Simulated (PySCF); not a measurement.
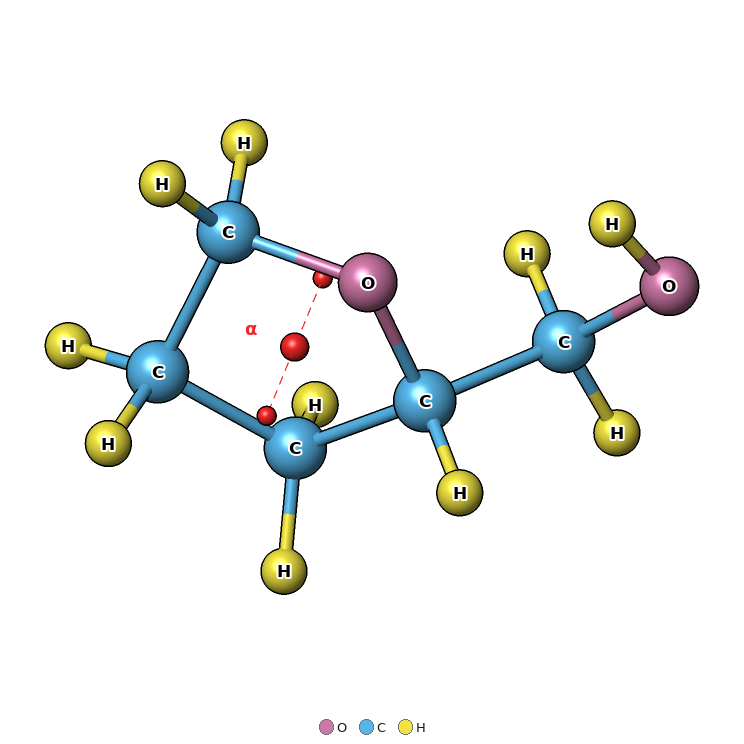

The small points mark where nucleus-independent chemical shifts (NICS) were computed: at the centre of each lettered ring and 1 Å above and below it. The computed structure is the end point of a PBE0-D3(BJ)/def2-SVP optimisation. No frequency run is at hand to confirm it as a minimum. Properties computed with GIAO PBE0/pcSseg-1 NMR shielding, non-relativistic, IEF-PCM chloroform (PySCF 2.14.0).

Give NICS(0), NICS(1) and the out-of-plane component NICS(1)zz for each ring (means of the two sides).

```tsv
ring	members	NICS(0)	NICS(1)	NICS(1)zz
α	C4O	−7.9	−3.7	−5.8
```

Values in ppm.

### What do the values say about the ring currents?

Ring α: weak, as in a non-aromatic ring. NICS is one index among several.

Cost: the PBE0/pcSseg-1 NMR shielding run behind this (17 atoms in its input) took 27 s of wall time on one thread of AMD EPYC 7R43, with a peak memory of 0.89 GiB. The host was shared, so the time is rough.
